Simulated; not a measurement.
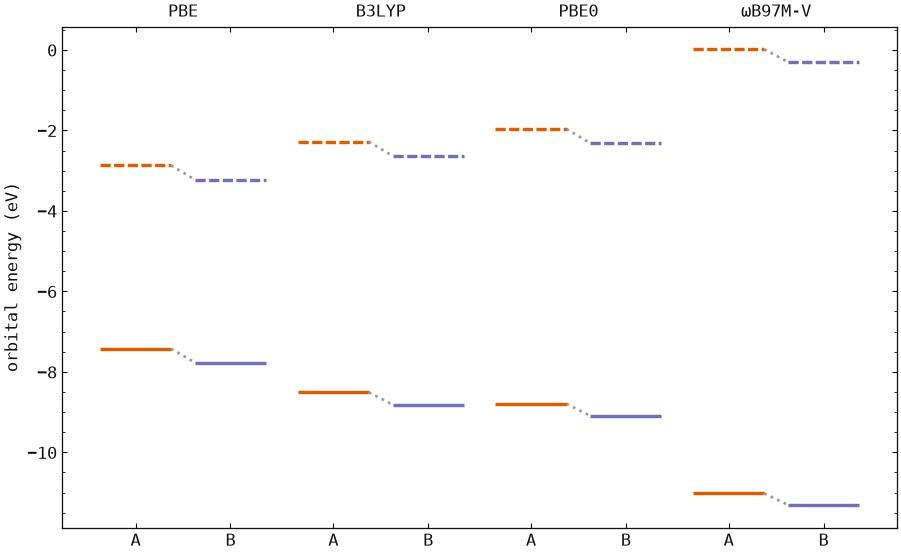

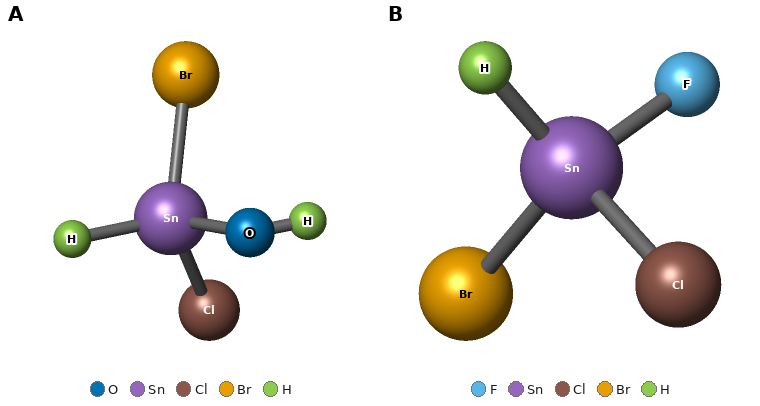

One change: A, SnH₂OBrCl (SMILES [OH][Sn@H]([Cl])[Br]), becomes B, SnHBrClF (SMILES [F][Sn@H]([Cl])[Br]). OH on Sn is replaced by F. HOMO (solid) and LUMO (dashed) computed in def2-TZVPP at PBE0-D4/def2-TZVP geometries, both minima by their frequencies, gas phase. Empty levels above zero depend strongly on the basis.

What does the change do to HOMO and LUMO?

PBE: the HOMO falls by 0.34 eV, the LUMO falls by 0.35 eV, and the separation goes from 4.55 to 4.55 eV. B3LYP: the HOMO falls by 0.30 eV, the LUMO falls by 0.35 eV, and the separation goes from 6.23 to 6.18 eV. PBE0: the HOMO falls by 0.30 eV, the LUMO falls by 0.35 eV, and the separation goes from 6.83 to 6.78 eV. ωB97M-V: the HOMO falls by 0.29 eV, the LUMO falls by 0.31 eV, and the separation goes from 11.03 to 11.01 eV.

Do the functionals agree on the effect?

They agree on the direction for both levels; the HOMO shift lies between −0.34 and −0.29 eV and the LUMO shift between −0.35 and −0.31 eV, while the separations themselves differ by up to 6.5 eV between functionals.

Known limits of this run: core potentials past krypton; spin-orbit coupling is left out, and with Sn it can shift these values.
